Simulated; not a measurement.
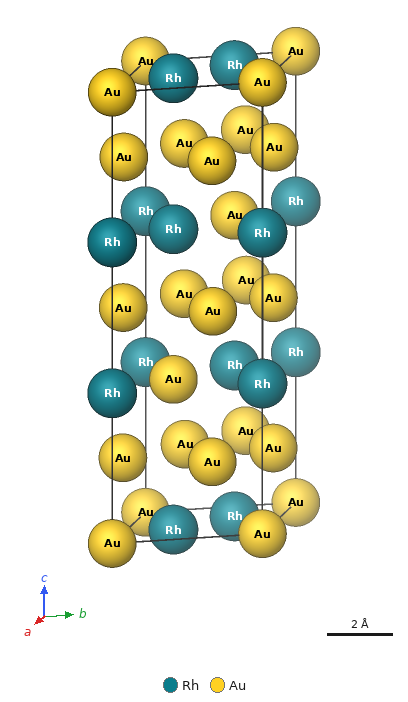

Figure 1. The input geometry (spheres-only view of the cell 3 times as large as that of the calculation, set on its symmetry axes, seen slightly off an axis).

## Single-point calculation of RhAu2

The run: single-point calculation of RhAu2 (6 atoms in the cell). Method and program: DFT PBE, scalar-relativistic, plane waves, PAW, no spin polarisation.

The structure was made by swapping elements on the sites of another compound; it need not be a known phase. It belongs to a series of runs on one base structure; here: the structure that the rattled cubic Laves (C15) type (Fd-3m, No. 227) fell into.

The input
```yaml
crystal:
  lattice:
    - [2.4570562467, 1.4185820855, 4.7836628185]
    - [-2.4570562467, 1.4185820855, 4.7836628185]
    - [0.0, -2.8371641709, 4.7836628185]
  atoms:
    - { symbol: Rh, position: [0.6671983692, 0.6671983692, 0.6671983692] }
    - { symbol: Rh, position: [0.3328016308, 0.3328016308, 0.3328016308] }
    - { symbol: Au, position: [0.5, 0.1701392495, 0.8298607505] }
    - { symbol: Au, position: [0.0, 0.0, 0.0] }
    - { symbol: Au, position: [0.1701392495, 0.8298607505, 0.5] }
    - { symbol: Au, position: [0.8298607505, 0.5, 0.1701392495] }
basis:
  ecutwfc: 420
kpoints:
  mp_grid: { grid: [6, 6, 6] }
hamiltonian:
  xc: pbe
scf:
  occupations: { method: gaussian, width: 0.1 }
  lower_state_search: "off"
output:
  forces: true
  stress: true
  eigenvalues: true
```

Hardware: 1 thread of Arm Neoverse V1, 24 GiB of memory available, shared host.

Launch command:
```bash
dft run input.yaml --threads 1 --pin off --max-ram 2560MiB --backend cpu --events-out ev --progress --plain --runs-dir out
```

Output
```
Engine: dft, aarch64-unknown-linux-gnu
Pseudopotentials: kind: paw
Pseudopotential: Rh, paw, valence charge 17, recommended cutoff 420 eV (normal), Rh.paw
Pseudopotential: Au, paw, valence charge 19, recommended cutoff 420 eV (normal), Au.paw
Functional definition: PBE
  parameter kappa = 0.804
  parameter beta = 0.06672455060314922
  exchange = pbe_x(kappa = kappa, mu = beta*pi^2/3)
  correlation = pbe_c(beta = beta)
Crystal: 6 atoms, lattice volume = 100.042 Å³
Basis set: ecut = 420 eV, 1959 PW (Γ), exchange–correlation on 80×80×80 points (8 copies of the dense FFT grid, shifted against one another)
Bands: 66, of which v1, the nominal top of the filled ones, is band 55 counted from 1 (54 counted from 0)
Symmetry: 6 space group operations
Space group: R32 (ITA 155), of the structure as read, at distance tolerance 4.6e-5 Å
k-points: 32 of 216 (time reversal used)
Non-local potential: Rh, projectors of the file, l = 0: 3, l = 1: 2, l = 2: 2, l = 3: 1
Non-local potential: Au, projectors of the file, l = 0: 3, l = 1: 2, l = 2: 2, l = 3: 1
PAW form: soft (Blöchl's): semilocal exchange-correlation on the pseudo side does not see the compensation charge
PAW one-centre angular grid: Rh, 590 points (default); XC on 64 Gauss nodes
PAW one-centre angular grid: Au, 590 points (default); XC on 64 Gauss nodes
Initial density: superposition of atomic densities (neutral atoms: chi_scale 0, normalization atom), corrected by the library's trained network
Initial wavefunctions: pseudopotential atomic-orbital guess
Functional: x = pbe(κ = 0.804, μ = 0.2195149727645171), c = pbe(β = 0.06672455060314922)
SCF iter   1: F=—  HF=-65402.031447 eV  |F-HF|=—  |Δ(HF+E_count)|=         —  Δρ=8.49e-3  dr2=3.61e-2  ethr=1.77e-3  ⟨swp⟩=5.2  Hψ=6239  notcnv=0  defer=56
preconditioner: auto → Kerker (q_TF=auto, 2.772 Å⁻¹)  [metal: Δε(μ)=0.040 eV  Ē_g=8.800 eV  σ=0.100 eV  W_gap=0.22  n_scr=34 (ndim 8)  ℏωp=29.2 eV  f_vac=0.000  D(μ)=5.98/eV (n_scr^D=58)]
SCF iter   2: F=—  HF=-65402.032013 eV  |F-HF|=—  |Δ(HF+E_count)|=   5.67e-4  Δρ=2.99e-3  dr2=8.06e-3  ethr=3.28e-5  ⟨swp⟩=2.7  Hψ=3599  notcnv=0  defer=64
SCF iter   3: F=—  HF=-65402.031803 eV  |F-HF|=—  |Δ(HF+E_count)|=   2.10e-4  Δρ=1.08e-3  dr2=1.14e-3  ethr=7.33e-6  ⟨swp⟩=1.1  Hψ=2077  notcnv=0  defer=64
SCF iter   4: F=—  HF=-65402.031730 eV  |F-HF|=—  |Δ(HF+E_count)|=   7.28e-5  Δρ=3.84e-4  dr2=1.35e-4  ethr=1.04e-6  ⟨swp⟩=2.3  Hψ=3196  notcnv=0  defer=64
SCF iter   5: F=—  HF=-65402.031713 eV  |F-HF|=—  |Δ(HF+E_count)|=   1.70e-5  Δρ=9.24e-5  dr2=1.30e-5  ethr=1.23e-7  ⟨swp⟩=1.0  Hψ=2002  notcnv=0  defer=64
SCF iter   6: F=—  HF=-65402.031711 eV  |F-HF|=—  |Δ(HF+E_count)|=   2.64e-6  Δρ=5.02e-5  dr2=7.88e-7  ethr=1.18e-8  ⟨swp⟩=2.2  Hψ=2927  notcnv=0  defer=64
SCF iter   7: F=-65402.031711 eV  HF=-65402.031711 eV  |F-HF|=4.61e-9  |Δ(HF+E_count)|=   4.71e-8  Δρ=3.79e-6  dr2=1.34e-8  ethr=9.09e-11  ⟨swp⟩=9.0  Hψ=8057  notcnv=0
SCF 1 converged in 7 iterations: F = -65402.031711 eV  dr2 = 1.34e-8
  greatest PAW one-centre occupation: 1.000 electrons in one spin orbital (limit 2), on the Au atom at site 3 (counted from 0), in its partial waves of l = 0
```

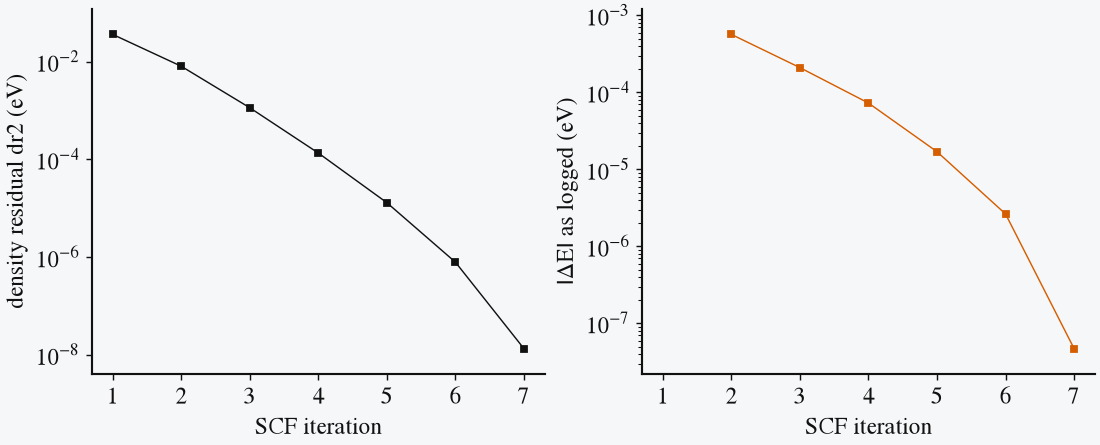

Figure 2. Convergence of the self-consistent field: density residual dr2 and size of the energy change against the SCF iteration. The residual falls at every step.

```
SCF converged after 7 iterations
Free energy (F): -65402.031711 eV
Harris-Foulkes:  -65402.031711 eV  (|F-HF|=4.61e-9)
Internal energy: -65402.000737 eV  (E = F + TS)
E sigma→0 (E₀):  -65402.016224 eV
Entropy (-TS):   -0.030973 eV (-5.162 meV/atom)
Fermi energy:    19.596581 eV
--- Per-component energies (eV) ---
  E_band       = -1110.791429
  E_kinetic    = 3562.465422
  E_local      = -10337.825799  (includes V_loc(G=0)·N_el)
  E_nonlocal   = 1009.615098
  E_hartree    = 4149.948004
  E_xc         = -1353.606581
  E_vxc        = -1655.038958  (∫ρ·V_xc dr)
  E_paw        = -46001.683192  (= ΣΔE_a)
  E_vpaw       = -1989.913988  (= ΣTr[D̂ρ^β])
  E_aug_tail   = 0.007707  (compensation charges beyond the density's cutoff)
  E_ewald      = -16430.921396
  E_smearing   = -0.030973  (= −TS)
  E_closure    = -0.000000  (closes the sum)
  Σ components = -65402.031711   (vs F -65402.031711, Δ=0.00e0)
--- Forces (eV/Å), atoms counted from 1 ---
  atom   1  Rh    -0.00000000    -0.00000000    -0.00269199
  atom   2  Rh    -0.00000000     0.00000000     0.00269199
  atom   3  Au    -0.00066649     0.00115439    -0.00000000
  atom   4  Au    -0.00000000     0.00000000     0.00000000
  atom   5  Au     0.00133298     0.00000000    -0.00000000
  atom   6  Au    -0.00066649    -0.00115439     0.00000000
  max |Σ_I F_I| component: 1.85e-16 eV/Å
--- Stress (GPa, compression-positive) ---
        0.022103      -0.000000       0.000000
        0.000000       0.022103       0.000000
        0.000000       0.000000       0.058559
  P = ⅓ Tr σ = 0.0343 GPa (0.343 kbar)
--- Band table (eV; the first three rows and the last of 32) ---
  k-point 0: bands = ["-85.5784", "-85.5184", "-85.5067", "-85.5067", "-58.2127", "-58.1846", "-37.0513", "-37.0513", "-37.0446", "-37.0342", "-37.0151", "-37.0151", "-36.9926", "-36.9352", "-36.9352", "-36.8969", "-36.8704", "-36.8704", "-26.2542", "-26.2542", "-26.1030", "-26.1030", "-25.9530", "-25.9217", "10.7515", "13.2204", "14.2668", "14.4250", "14.4250", "14.6611", "14.8105", "14.8105", "15.2172", "15.2172", "15.2997", "15.3483", "15.4777", "15.4777", "15.8338", "15.8338", "15.8413", "16.6511", "16.6511", "17.0792", "17.0792", "17.6586", "17.6586", "17.9078", "17.9078", "18.5626", "18.5626", "18.5820", "19.3174", "19.3313", "19.3313", "19.6545", "23.4493", "23.8618", "23.8618", "24.8302", "25.0414", "25.9249", "25.9249", "26.9033", "26.9033", "27.3552"]
  k-point 1: bands = ["-85.5784", "-85.5175", "-85.5073", "-85.5071", "-58.2111", "-58.1863", "-37.0601", "-37.0546", "-37.0484", "-37.0447", "-37.0135", "-36.9852", "-36.9703", "-36.9389", "-36.9350", "-36.8984", "-36.8882", "-36.8750", "-26.2566", "-26.2463", "-26.1113", "-26.1004", "-25.9513", "-25.9236", "11.0706", "13.4315", "13.9137", "14.2300", "14.3041", "14.4486", "14.6684", "14.7111", "15.1653", "15.2102", "15.3010", "15.3945", "15.6625", "15.7369", "15.8522", "15.9931", "16.1018", "16.5013", "16.5860", "16.9594", "17.0515", "17.4934", "17.5789", "17.8850", "18.1814", "18.3220", "18.5089", "18.7917", "18.8483", "19.3811", "19.6390", "20.7143", "22.0517", "23.3223", "23.6689", "24.0023", "24.9912", "25.3646", "25.6848", "26.6891", "27.5151", "28.4525"]
  k-point 2: bands = ["-85.5784", "-85.5151", "-85.5090", "-85.5077", "-58.2068", "-58.1906", "-37.0790", "-37.0541", "-37.0478", "-37.0351", "-37.0029", "-36.9502", "-36.9491", "-36.9399", "-36.9345", "-36.9311", "-36.9001", "-36.8885", "-26.2611", "-26.2278", "-26.1307", "-26.0955", "-25.9469", "-25.9286", "11.9441", "13.4090", "13.7157", "13.9402", "14.1318", "14.2691", "14.4798", "14.5775", "14.9056", "14.9965", "15.0813", "15.4654", "15.6781", "15.9092", "16.0468", "16.1475", "16.3089", "16.3964", "16.7637", "17.0526", "17.2827", "17.3639", "17.6765", "18.0048", "18.1818", "18.3408", "18.6939", "18.7260", "19.0893", "19.4278", "19.5136", "20.3615", "21.6749", "21.7850", "22.4680", "23.3788", "24.5654", "25.0580", "26.5306", "27.4000", "29.0554", "29.7960"]
  k-point 31: bands = ["-85.5783", "-85.5185", "-85.5067", "-85.5067", "-58.2128", "-58.1846", "-37.0505", "-37.0505", "-37.0412", "-37.0109", "-37.0109", "-36.9997", "-36.9700", "-36.9571", "-36.9397", "-36.9397", "-36.8709", "-36.8709", "-26.2544", "-26.2544", "-26.1031", "-26.1031", "-25.9556", "-25.9222", "11.8051", "13.3323", "14.2333", "14.2333", "14.2941", "14.7713", "14.7713", "14.8575", "15.1763", "15.2274", "15.2274", "15.2833", "15.3383", "15.4028", "15.4028", "15.9606", "15.9606", "16.2333", "16.5854", "16.5854", "17.0844", "17.0844", "18.0272", "18.0272", "18.1652", "18.1652", "18.5589", "18.6006", "18.6006", "19.3061", "19.3061", "19.3605", "23.1049", "23.1049", "23.8466", "24.8849", "24.9397", "24.9397", "28.7901", "28.7901", "28.9974", "29.7641"]
```

Results in brief

| quantity | value |
| --- | --- |
| outcome | converged |
| space group (tolerance 0.01 Å) | R32 (155) |
| electrons treated | 110 |
| free energy | −65402.0317 eV |
| Fermi energy | 19.597 eV |
| gap on the k-point mesh | none (metallic) |
| pressure | 0.03 GPa |
| largest force (length of the vector) | 0.003 eV/Å |
| wall time | 19 s |
| peak memory | 0.43 GiB |

Spin–orbit coupling is left out, which matters for Au.
